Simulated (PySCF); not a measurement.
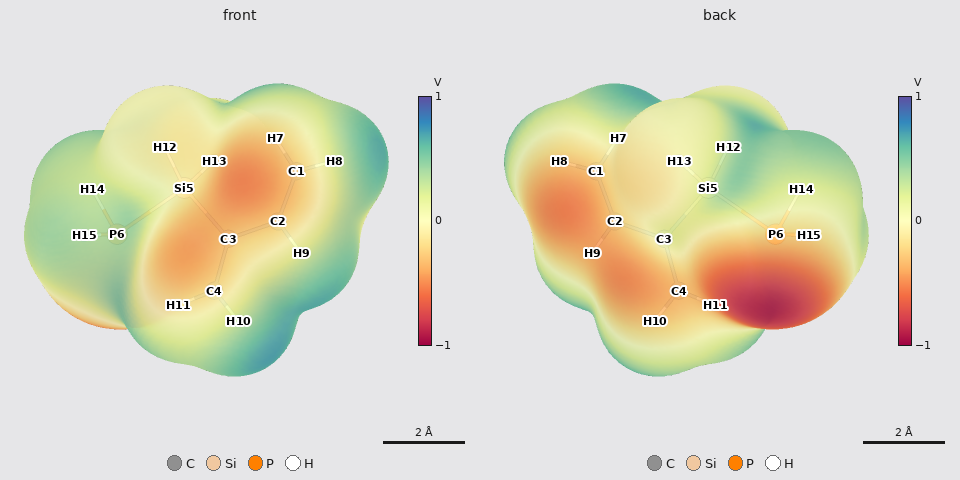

The picture shows: C4H9PSi (SMILES C=CC(=C)[SiH2]P). The molecular electrostatic potential painted on the density surface at 0.001 e/bohr³, seen from the front and from behind; the colour scale runs from red (negative) to blue (positive).

Geometry: GFN2-xTB.

Method: PBE0/pcSseg-1, SCF density, gas phase, non-relativistic in PySCF 2.14.0.

```xyz
15

C    -2.3829   -0.8568   -0.1472
C    -1.8080    0.2977   -0.4571
C    -0.3764    0.5497   -0.4714
C     0.0786    1.7612   -0.8006
Si    0.8395   -0.8354   -0.0303
P     2.9061   -0.0271   -0.3571
H    -1.8074   -1.7236    0.1280
H    -3.4533   -0.9747   -0.1577
H    -2.4296    1.1435   -0.7298
H    -0.5816    2.5757   -1.0605
H     1.1356    1.9817   -0.8281
H     0.6237   -1.2885    1.3539
H     0.6963   -1.9881   -0.9310
H     3.5384   -1.1758    0.0750
H     3.0167    0.5684    0.8862
```

> Describe the electrostatic potential map.

The most negative region (about −0.9 V) lies over P6, the most positive (about +0.7 V) over the H and Si atoms.

> How polar is the molecule by this calculation?

Its dipole moment is 0.97 D.

The PBE0/pcSseg-1 NMR shielding run behind this (15 atoms in its input) took 45 s of wall time on one thread of Arm Neoverse N1, with a peak memory of 0.74 GiB. The host was shared with other jobs.
